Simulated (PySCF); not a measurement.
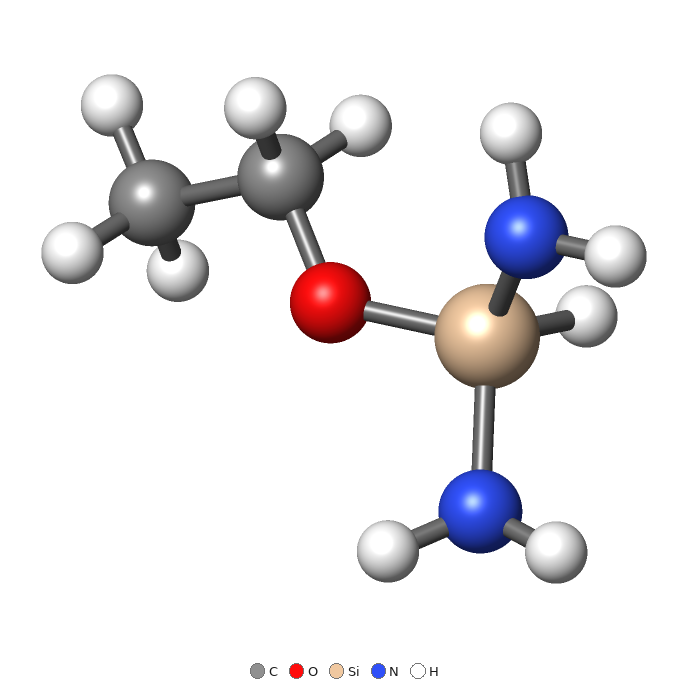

(Drawn from a calculation with PySCF.)

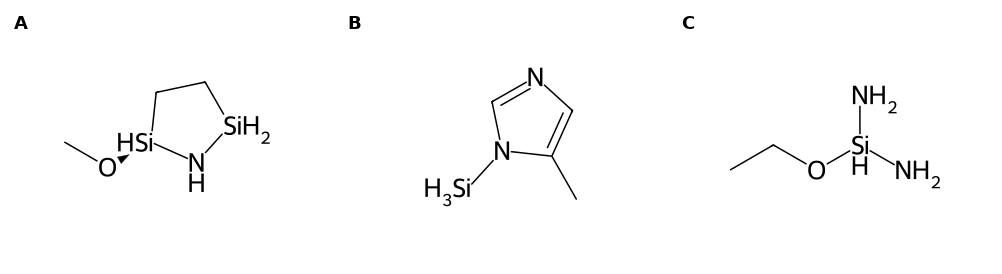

Question: The first picture shows one of the molecules drawn in the second. Which?

Answer: C, `CCO[SiH](N)N`.

Cost: 3 timed runs behind this (inputs of 15 to 18 atoms) took 35 to 52 s of wall time each, on one thread of Arm Neoverse V1 or Arm Neoverse V2. The hosts were shared with other jobs, which can slow a run.
